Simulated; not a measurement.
## AlNH4Cl2: molecular dynamics (part 1 of 4)

System: AlNH4Cl2.
Method: RKS B3LYP/def2-SVP.

It belongs to a series of runs on one base structure; here: dynamics from the highest image of the converged band. Figures and captions count atoms from 1; the log counts them from 0 in places.

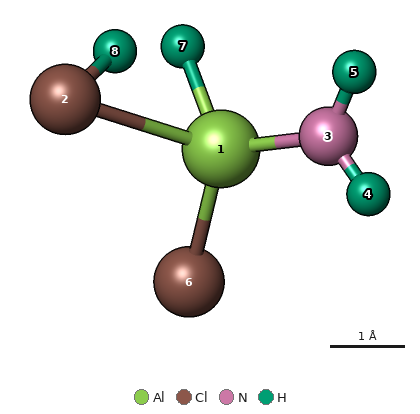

Fig. 1: The structure as given in the input (ball-and-stick view, seen at a tilt; atoms are numbered from 1 in the order of the input). Sticks mark near contacts. Bond lengths as drawn: Al–Cl 2.11 to 2.51 Å, Al–H 1.66 Å, Al–N 1.77 Å, Cl–H 1.46 Å and H–N 1.02 Å.

**Input file**
```yaml
crystal:
  periodic: [false, false, false]
  atoms:
    - { symbol: Al, position_ang: [-0.0142, 0.425964, -0.154773] }
    - { symbol: Cl, position_ang: [-0.014933, 0.095924, 2.33162] }
    - { symbol: "N", position_ang: [1.531887, 0.056872, -0.922078] }
    - { symbol: H, position_ang: [1.684806, -0.740519, -1.532086] }
    - { symbol: H, position_ang: [2.409656, 0.532638, -0.738705] }
    - { symbol: Cl, position_ang: [-1.817225, -0.408667, -0.862682] }
    - { symbol: H, position_ang: [-0.135114, 1.943557, 0.505941] }
    - { symbol: H, position_ang: [-0.10078, 1.334531, 1.572762] }
basis:
  gaussian: { orbitals: def2-SVP }
hamiltonian:
  xc: b3lyp
md:
  timestep: 0.5
  n_steps: 200
  ensemble: nve
  temperature: 100.0
  initial_velocities: maxwell_boltzmann
  seed: 5521
```

Hardware: 2 threads of Arm Neoverse V1, 24 GiB of memory available, shared host.

Launched with:
```bash
dft run input.yaml --threads 2 --pin off --max-ram 3072MiB --backend cpu --events-out ev --progress --plain --runs-dir out
```

**Output**
```
Engine: dft, aarch64-unknown-linux-gnu
Functional definition: B3LYP
  parameter a0 = 0.2
  parameter ax = 0.72
  parameter ac = 0.81
  exchange = (1 - a0 - ax)*slater_x + ax*b88_x + a0*exact_x
  correlation = (1 - ac)*vwn_rpa_c + ac*lyp_c
891 factors; integrals over basis functions are off by at most 3.6e-4 eV
mean field evaluation 1: about -33183.4128 eV, gradient 5.9e1 eV
mean field evaluation 2: about -33163.5078 eV, gradient 1.0e2 eV
mean field evaluation 4: about -33190.4448 eV, gradient 4.3e0 eV
mean field evaluation 8: about -33190.5000 eV, gradient 4.8e-2 eV
mean field -33190.50004427 eV, -1219.7283792979 hartree, gradient 2.5e-5 eV, S^2 0.000000; 0 other end points of the search recorded, 0 dependent functions left out
the calculation of the forces begins
reference -33190.50029169 eV, -1219.7283883905 hartree; 29, 29 occupied and 59, 59 virtual orbitals, 891 factors
md step     0: t =     0.00 fs  T =   100.0 K  F+E_penalty+E_count = -33190.50004427 eV  E_kin = 0.077556 eV  conserved = -33190.42248827 eV  (25 SCF iters)
these checks for a lower state are left out or cut short: starts, cluster_reference, orbital_swaps, neighbouring_geometries, increment
891 factors; integrals over basis functions are off by at most 3.7e-4 eV
mean field evaluation 16: about -33190.4867 eV, gradient 5.0e-1 eV
mean field -33190.49907534 eV, -1219.7283436906 hartree, gradient 1.9e-5 eV, S^2 0.000000; 0 other end points of the search recorded, 0 dependent functions left out
the calculation of the forces begins
reference -33190.49932282 eV, -1219.7283527852 hartree; 29, 29 occupied and 59, 59 virtual orbitals, 891 factors
md step     1: t =     0.50 fs  T =    98.8 K  F+E_penalty+E_count = -33190.49907534 eV  E_kin = 0.076604 eV  conserved = -33190.42247175 eV  (23 SCF iters)
[... from here on the SCF iterations and repeated set-up lines of each step are left out, up to the last step ...]
md step     2: t =     1.00 fs  T =    95.4 K  F+E_penalty+E_count = -33190.49639219 eV  E_kin = 0.073957 eV  conserved = -33190.42243535 eV  (23 SCF iters)
md step     3: t =     1.50 fs  T =    90.5 K  F+E_penalty+E_count = -33190.49255185 eV  E_kin = 0.070159 eV  conserved = -33190.42239302 eV  (23 SCF iters)
md step     4: t =     2.00 fs  T =    84.9 K  F+E_penalty+E_count = -33190.48821150 eV  E_kin = 0.065853 eV  conserved = -33190.42235829 eV  (24 SCF iters)
md step     5: t =     2.50 fs  T =    79.4 K  F+E_penalty+E_count = -33190.48390975 eV  E_kin = 0.061569 eV  conserved = -33190.42234112 eV  (24 SCF iters)
md step     6: t =     3.00 fs  T =    74.2 K  F+E_penalty+E_count = -33190.47991627 eV  E_kin = 0.057573 eV  conserved = -33190.42234289 eV  (23 SCF iters)
md step     7: t =     3.50 fs  T =    69.4 K  F+E_penalty+E_count = -33190.47620294 eV  E_kin = 0.053845 eV  conserved = -33190.42235806 eV  (23 SCF iters)
md step     8: t =     4.00 fs  T =    64.7 K  F+E_penalty+E_count = -33190.47253418 eV  E_kin = 0.050159 eV  conserved = -33190.42237533 eV  (24 SCF iters)
md step     9: t =     4.50 fs  T =    59.7 K  F+E_penalty+E_count = -33190.46864514 eV  E_kin = 0.046263 eV  conserved = -33190.42238213 eV  (24 SCF iters)
md step    10: t =     5.00 fs  T =    54.2 K  F+E_penalty+E_count = -33190.46443790 eV  E_kin = 0.042068 eV  conserved = -33190.42237003 eV  (23 SCF iters)
md step    11: t =     5.50 fs  T =    48.7 K  F+E_penalty+E_count = -33190.46010998 eV  E_kin = 0.037770 eV  conserved = -33190.42233952 eV  (24 SCF iters)
md step    12: t =     6.00 fs  T =    43.6 K  F+E_penalty+E_count = -33190.45614248 eV  E_kin = 0.033841 eV  conserved = -33190.42230135 eV  (23 SCF iters)
md step    13: t =     6.50 fs  T =    39.8 K  F+E_penalty+E_count = -33190.45313042 eV  E_kin = 0.030858 eV  conserved = -33190.42227253 eV  (23 SCF iters)
md step    14: t =     7.00 fs  T =    37.7 K  F+E_penalty+E_count = -33190.45152048 eV  E_kin = 0.029253 eV  conserved = -33190.42226755 eV  (22 SCF iters)
md step    15: t =     7.50 fs  T =    37.5 K  F+E_penalty+E_count = -33190.45138831 eV  E_kin = 0.029098 eV  conserved = -33190.42229029 eV  (22 SCF iters)
md step    16: t =     8.00 fs  T =    38.7 K  F+E_penalty+E_count = -33190.45238037 eV  E_kin = 0.030049 eV  conserved = -33190.42233125 eV  (22 SCF iters)
md step    17: t =     8.50 fs  T =    40.6 K  F+E_penalty+E_count = -33190.45385941 eV  E_kin = 0.031487 eV  conserved = -33190.42237249 eV  (22 SCF iters)
md step    18: t =     9.00 fs  T =    42.3 K  F+E_penalty+E_count = -33190.45517767 eV  E_kin = 0.032780 eV  conserved = -33190.42239784 eV  (22 SCF iters)
md step    19: t =     9.50 fs  T =    43.2 K  F+E_penalty+E_count = -33190.45593301 eV  E_kin = 0.033534 eV  conserved = -33190.42239935 eV  (22 SCF iters)
md step    20: t =    10.00 fs  T =    43.5 K  F+E_penalty+E_count = -33190.45609271 eV  E_kin = 0.033712 eV  conserved = -33190.42238043 eV  (22 SCF iters)
md step    21: t =    10.50 fs  T =    43.3 K  F+E_penalty+E_count = -33190.45594414 eV  E_kin = 0.033592 eV  conserved = -33190.42235254 eV  (27 SCF iters)
md step    22: t =    11.00 fs  T =    43.3 K  F+E_penalty+E_count = -33190.45591814 eV  E_kin = 0.033589 eV  conserved = -33190.42232943 eV  (22 SCF iters)
md step    23: t =    11.50 fs  T =    43.9 K  F+E_penalty+E_count = -33190.45637382 eV  E_kin = 0.034052 eV  conserved = -33190.42232163 eV  (22 SCF iters)
md step    24: t =    12.00 fs  T =    45.3 K  F+E_penalty+E_count = -33190.45743245 eV  E_kin = 0.035100 eV  conserved = -33190.42233288 eV  (22 SCF iters)
md step    25: t =    12.50 fs  T =    47.1 K  F+E_penalty+E_count = -33190.45891878 eV  E_kin = 0.036560 eV  conserved = -33190.42235875 eV  (22 SCF iters)
md step    26: t =    13.00 fs  T =    49.0 K  F+E_penalty+E_count = -33190.46042896 eV  E_kin = 0.038040 eV  conserved = -33190.42238869 eV  (23 SCF iters)
md step    27: t =    13.50 fs  T =    50.4 K  F+E_penalty+E_count = -33190.46149906 eV  E_kin = 0.039090 eV  conserved = -33190.42240922 eV  (23 SCF iters)
md step    28: t =    14.00 fs  T =    50.8 K  F+E_penalty+E_count = -33190.46181570 eV  E_kin = 0.039406 eV  conserved = -33190.42240955 eV  (23 SCF iters)
md step    29: t =    14.50 fs  T =    50.3 K  F+E_penalty+E_count = -33190.46138161 eV  E_kin = 0.038995 eV  conserved = -33190.42238704 eV  (23 SCF iters)
md step    30: t =    15.00 fs  T =    49.3 K  F+E_penalty+E_count = -33190.46055304 eV  E_kin = 0.038203 eV  conserved = -33190.42234988 eV  (23 SCF iters)
md step    31: t =    15.50 fs  T =    48.5 K  F+E_penalty+E_count = -33190.45990909 eV  E_kin = 0.037594 eV  conserved = -33190.42231464 eV  (24 SCF iters)
md step    32: t =    16.00 fs  T =    48.6 K  F+E_penalty+E_count = -33190.45999488 eV  E_kin = 0.037697 eV  conserved = -33190.42229835 eV  (23 SCF iters)
md step    33: t =    16.50 fs  T =    50.0 K  F+E_penalty+E_count = -33190.46106037 eV  E_kin = 0.038751 eV  conserved = -33190.42230913 eV  (24 SCF iters)
md step    34: t =    17.00 fs  T =    52.3 K  F+E_penalty+E_count = -33190.46293689 eV  E_kin = 0.040596 eV  conserved = -33190.42234134 eV  (23 SCF iters)
md step    35: t =    17.50 fs  T =    55.1 K  F+E_penalty+E_count = -33190.46512309 eV  E_kin = 0.042744 eV  conserved = -33190.42237891 eV  (23 SCF iters)
md step    36: t =    18.00 fs  T =    57.5 K  F+E_penalty+E_count = -33190.46703084 eV  E_kin = 0.044626 eV  conserved = -33190.42240447 eV  (23 SCF iters)
md step    37: t =    18.50 fs  T =    59.1 K  F+E_penalty+E_count = -33190.46825343 eV  E_kin = 0.045845 eV  conserved = -33190.42240817 eV  (23 SCF iters)
md step    38: t =    19.00 fs  T =    59.7 K  F+E_penalty+E_count = -33190.46872019 eV  E_kin = 0.046329 eV  conserved = -33190.42239154 eV  (23 SCF iters)
md step    39: t =    19.50 fs  T =    59.7 K  F+E_penalty+E_count = -33190.46867831 eV  E_kin = 0.046314 eV  conserved = -33190.42236480 eV  (24 SCF iters)
md step    40: t =    20.00 fs  T =    59.6 K  F+E_penalty+E_count = -33190.46853643 eV  E_kin = 0.046195 eV  conserved = -33190.42234133 eV  (24 SCF iters)
md step    41: t =    20.50 fs  T =    59.7 K  F+E_penalty+E_count = -33190.46865739 eV  E_kin = 0.046326 eV  conserved = -33190.42233155 eV  (23 SCF iters)
md step    42: t =    21.00 fs  T =    60.4 K  F+E_penalty+E_count = -33190.46919309 eV  E_kin = 0.046854 eV  conserved = -33190.42233957 eV  (23 SCF iters)
md step    43: t =    21.50 fs  T =    61.5 K  F+E_penalty+E_count = -33190.47002024 eV  E_kin = 0.047658 eV  conserved = -33190.42236174 eV  (23 SCF iters)
md step    44: t =    22.00 fs  T =    62.4 K  F+E_penalty+E_count = -33190.47079572 eV  E_kin = 0.048407 eV  conserved = -33190.42238845 eV  (23 SCF iters)
md step    45: t =    22.50 fs  T =    62.8 K  F+E_penalty+E_count = -33190.47110766 eV  E_kin = 0.048700 eV  conserved = -33190.42240736 eV  (26 SCF iters)
md step    46: t =    23.00 fs  T =    62.2 K  F+E_penalty+E_count = -33190.47066903 eV  E_kin = 0.048261 eV  conserved = -33190.42240801 eV  (23 SCF iters)
md step    47: t =    23.50 fs  T =    60.7 K  F+E_penalty+E_count = -33190.46948010 eV  E_kin = 0.047094 eV  conserved = -33190.42238656 eV  (23 SCF iters)
md step    48: t =    24.00 fs  T =    58.7 K  F+E_penalty+E_count = -33190.46788558 eV  E_kin = 0.045537 eV  conserved = -33190.42234846 eV  (23 SCF iters)
md step    49: t =    24.50 fs  T =    57.0 K  F+E_penalty+E_count = -33190.46648421 eV  E_kin = 0.044176 eV  conserved = -33190.42230785 eV  (23 SCF iters)
md step    50: t =    25.00 fs  T =    56.3 K  F+E_penalty+E_count = -33190.46591012 eV  E_kin = 0.043629 eV  conserved = -33190.42228101 eV  (23 SCF iters)
md step    51: t =    25.50 fs  T =    57.1 K  F+E_penalty+E_count = -33190.46658172 eV  E_kin = 0.044303 eV  conserved = -33190.42227825 eV  (23 SCF iters)
md step    52: t =    26.00 fs  T =    59.6 K  F+E_penalty+E_count = -33190.46854449 eV  E_kin = 0.046246 eV  conserved = -33190.42229809 eV  (23 SCF iters)
md step    53: t =    26.50 fs  T =    63.4 K  F+E_penalty+E_count = -33190.47149352 eV  E_kin = 0.049165 eV  conserved = -33190.42232832 eV  (23 SCF iters)
md step    54: t =    27.00 fs  T =    67.8 K  F+E_penalty+E_count = -33190.47496081 eV  E_kin = 0.052608 eV  conserved = -33190.42235311 eV  (23 SCF iters)
md step    55: t =    27.50 fs  T =    72.5 K  F+E_penalty+E_count = -33190.47855993 eV  E_kin = 0.056199 eV  conserved = -33190.42236113 eV  (23 SCF iters)
md step    56: t =    28.00 fs  T =    77.1 K  F+E_penalty+E_count = -33190.48216044 eV  E_kin = 0.059809 eV  conserved = -33190.42235103 eV  (23 SCF iters)
md step    57: t =    28.50 fs  T =    82.0 K  F+E_penalty+E_count = -33190.48591370 eV  E_kin = 0.063583 eV  conserved = -33190.42233028 eV  (23 SCF iters)
md step    58: t =    29.00 fs  T =    87.5 K  F+E_penalty+E_count = -33190.49013956 eV  E_kin = 0.067829 eV  conserved = -33190.42231066 eV  (23 SCF iters)
md step    59: t =    29.50 fs  T =    93.9 K  F+E_penalty+E_count = -33190.49514255 eV  E_kin = 0.072839 eV  conserved = -33190.42230310 eV  (23 SCF iters)
md step    60: t =    30.00 fs  T =   101.5 K  F+E_penalty+E_count = -33190.50104182 eV  E_kin = 0.078729 eV  conserved = -33190.42231307 eV  (23 SCF iters)
md step    61: t =    30.50 fs  T =   110.0 K  F+E_penalty+E_count = -33190.50768142 eV  E_kin = 0.085342 eV  conserved = -33190.42233957 eV  (23 SCF iters)
md step    62: t =    31.00 fs  T =   119.0 K  F+E_penalty+E_count = -33190.51464633 eV  E_kin = 0.092271 eV  conserved = -33190.42237516 eV  (24 SCF iters)
md step    63: t =    31.50 fs  T =   127.6 K  F+E_penalty+E_count = -33190.52137809 eV  E_kin = 0.098969 eV  conserved = -33190.42240879 eV  (23 SCF iters)
md step    64: t =    32.00 fs  T =   135.3 K  F+E_penalty+E_count = -33190.52735068 eV  E_kin = 0.104922 eV  conserved = -33190.42242910 eV  (23 SCF iters)
md step    65: t =    32.50 fs  T =   141.6 K  F+E_penalty+E_count = -33190.53224815 eV  E_kin = 0.109819 eV  conserved = -33190.42242895 eV  (24 SCF iters)
md step    66: t =    33.00 fs  T =   146.6 K  F+E_penalty+E_count = -33190.53607424 eV  E_kin = 0.113665 eV  conserved = -33190.42240908 eV  (23 SCF iters)
md step    67: t =    33.50 fs  T =   150.5 K  F+E_penalty+E_count = -33190.53913853 eV  E_kin = 0.116759 eV  conserved = -33190.42237910 eV  (23 SCF iters)
md step    68: t =    34.00 fs  T =   154.2 K  F+E_penalty+E_count = -33190.54190840 eV  E_kin = 0.119555 eV  conserved = -33190.42235305 eV  (26 SCF iters)
md step    69: t =    34.50 fs  T =   157.9 K  F+E_penalty+E_count = -33190.54478870 eV  E_kin = 0.122446 eV  conserved = -33190.42234319 eV  (22 SCF iters)
md step    70: t =    35.00 fs  T =   161.9 K  F+E_penalty+E_count = -33190.54793669 eV  E_kin = 0.125584 eV  conserved = -33190.42235248 eV  (22 SCF iters)
md step    71: t =    35.50 fs  T =   166.1 K  F+E_penalty+E_count = -33190.55121725 eV  E_kin = 0.128844 eV  conserved = -33190.42237298 eV  (23 SCF iters)
md step    72: t =    36.00 fs  T =   170.1 K  F+E_penalty+E_count = -33190.55432280 eV  E_kin = 0.131932 eV  conserved = -33190.42239082 eV  (23 SCF iters)
md step    73: t =    36.50 fs  T =   173.5 K  F+E_penalty+E_count = -33190.55698434 eV  E_kin = 0.134590 eV  conserved = -33190.42239430 eV  (22 SCF iters)
md step    74: t =    37.00 fs  T =   176.3 K  F+E_penalty+E_count = -33190.55914999 eV  E_kin = 0.136770 eV  conserved = -33190.42238037 eV  (23 SCF iters)
md step    75: t =    37.50 fs  T =   178.8 K  F+E_penalty+E_count = -33190.56103541 eV  E_kin = 0.138680 eV  conserved = -33190.42235513 eV  (22 SCF iters)
md step    76: t =    38.00 fs  T =   181.4 K  F+E_penalty+E_count = -33190.56303153 eV  E_kin = 0.140701 eV  conserved = -33190.42233014 eV  (22 SCF iters)
md step    77: t =    38.50 fs  T =   184.7 K  F+E_penalty+E_count = -33190.56552754 eV  E_kin = 0.143211 eV  conserved = -33190.42231661 eV  (23 SCF iters)
md step    78: t =    39.00 fs  T =   188.8 K  F+E_penalty+E_count = -33190.56873702 eV  E_kin = 0.146417 eV  conserved = -33190.42232046 eV  (22 SCF iters)
md step    79: t =    39.50 fs  T =   193.7 K  F+E_penalty+E_count = -33190.57260053 eV  E_kin = 0.150259 eV  conserved = -33190.42234125 eV  (22 SCF iters)
md step    80: t =    40.00 fs  T =   199.1 K  F+E_penalty+E_count = -33190.57679311 eV  E_kin = 0.154421 eV  conserved = -33190.42237223 eV  (23 SCF iters)
md step    81: t =    40.50 fs  T =   204.3 K  F+E_penalty+E_count = -33190.58083023 eV  E_kin = 0.158427 eV  conserved = -33190.42240300 eV  (23 SCF iters)
md step    82: t =    41.00 fs  T =   208.6 K  F+E_penalty+E_count = -33190.58423283 eV  E_kin = 0.161810 eV  conserved = -33190.42242263 eV  (23 SCF iters)
md step    83: t =    41.50 fs  T =   211.8 K  F+E_penalty+E_count = -33190.58669750 eV  E_kin = 0.164274 eV  conserved = -33190.42242381 eV  (23 SCF iters)
md step    84: t =    42.00 fs  T =   213.8 K  F+E_penalty+E_count = -33190.58820966 eV  E_kin = 0.165804 eV  conserved = -33190.42240605 eV  (23 SCF iters)
md step    85: t =    42.50 fs  T =   214.9 K  F+E_penalty+E_count = -33190.58904954 eV  E_kin = 0.166673 eV  conserved = -33190.42237653 eV  (23 SCF iters)
md step    86: t =    43.00 fs  T =   215.8 K  F+E_penalty+E_count = -33190.58967710 eV  E_kin = 0.167329 eV  conserved = -33190.42234797 eV  (23 SCF iters)
md step    87: t =    43.50 fs  T =   216.9 K  F+E_penalty+E_count = -33190.59053654 eV  E_kin = 0.168204 eV  conserved = -33190.42233230 eV  (23 SCF iters)
md step    88: t =    44.00 fs  T =   218.6 K  F+E_penalty+E_count = -33190.59187332 eV  E_kin = 0.169539 eV  conserved = -33190.42233449 eV  (22 SCF iters)
md step    89: t =    44.50 fs  T =   220.9 K  F+E_penalty+E_count = -33190.59365927 eV  E_kin = 0.171310 eV  conserved = -33190.42234969 eV  (22 SCF iters)
md step    90: t =    45.00 fs  T =   223.5 K  F+E_penalty+E_count = -33190.59566561 eV  E_kin = 0.173299 eV  conserved = -33190.42236652 eV  (22 SCF iters)
md step    91: t =    45.50 fs  T =   226.0 K  F+E_penalty+E_count = -33190.59763652 eV  E_kin = 0.175263 eV  conserved = -33190.42237392 eV  (22 SCF iters)
md step    92: t =    46.00 fs  T =   228.3 K  F+E_penalty+E_count = -33190.59946025 eV  E_kin = 0.177093 eV  conserved = -33190.42236682 eV  (26 SCF iters)
md step    93: t =    46.50 fs  T =   230.7 K  F+E_penalty+E_count = -33190.60124745 eV  E_kin = 0.178899 eV  conserved = -33190.42234823 eV  (22 SCF iters)
md step    94: t =    47.00 fs  T =   233.3 K  F+E_penalty+E_count = -33190.60328708 eV  E_kin = 0.180961 eV  conserved = -33190.42232641 eV  (22 SCF iters)
md step    95: t =    47.50 fs  T =   236.7 K  F+E_penalty+E_count = -33190.60591893 eV  E_kin = 0.183608 eV  conserved = -33190.42231049 eV  (22 SCF iters)
md step    96: t =    48.00 fs  T =   241.2 K  F+E_penalty+E_count = -33190.60939106 eV  E_kin = 0.187084 eV  conserved = -33190.42230663 eV  (22 SCF iters)
md step    97: t =    48.50 fs  T =   246.8 K  F+E_penalty+E_count = -33190.61376186 eV  E_kin = 0.191445 eV  conserved = -33190.42231642 eV  (22 SCF iters)
md step    98: t =    49.00 fs  T =   253.4 K  F+E_penalty+E_count = -33190.61887521 eV  E_kin = 0.196539 eV  conserved = -33190.42233659 eV  (22 SCF iters)
md step    99: t =    49.50 fs  T =   260.5 K  F+E_penalty+E_count = -33190.62441003 eV  E_kin = 0.202049 eV  conserved = -33190.42236078 eV  (22 SCF iters)
md step   100: t =    50.00 fs  T =   267.7 K  F+E_penalty+E_count = -33190.62998387 eV  E_kin = 0.207603 eV  conserved = -33190.42238091 eV  (23 SCF iters)
md step   101: t =    50.50 fs  T =   274.5 K  F+E_penalty+E_count = -33190.63528158 eV  E_kin = 0.212892 eV  conserved = -33190.42238982 eV  (23 SCF iters)
md step   102: t =    51.00 fs  T =   280.8 K  F+E_penalty+E_count = -33190.64016718 eV  E_kin = 0.217783 eV  conserved = -33190.42238428 eV  (23 SCF iters)
md step   103: t =    51.50 fs  T =   286.7 K  F+E_penalty+E_count = -33190.64473244 eV  E_kin = 0.222365 eV  conserved = -33190.42236702 eV  (23 SCF iters)
md step   104: t =    52.00 fs  T =   292.6 K  F+E_penalty+E_count = -33190.64924943 eV  E_kin = 0.226902 eV  conserved = -33190.42234695 eV  (23 SCF iters)
md step   105: t =    52.50 fs  T =   298.7 K  F+E_penalty+E_count = -33190.65403173 eV  E_kin = 0.231697 eV  conserved = -33190.42233509 eV  (23 SCF iters)
md step   106: t =    53.00 fs  T =   305.5 K  F+E_penalty+E_count = -33190.65926435 eV  E_kin = 0.236926 eV  conserved = -33190.42233876 eV  (23 SCF iters)
md step   107: t =    53.50 fs  T =   312.7 K  F+E_penalty+E_count = -33190.66489240 eV  E_kin = 0.242535 eV  conserved = -33190.42235700 eV  (23 SCF iters)
```

Time and hardware: the B3LYP/def2-SVP dynamics run behind this (8 atoms in its input) took 6.3 min (wall time) on 2 threads of Arm Neoverse V1. The machine was shared, and the program was a development build.
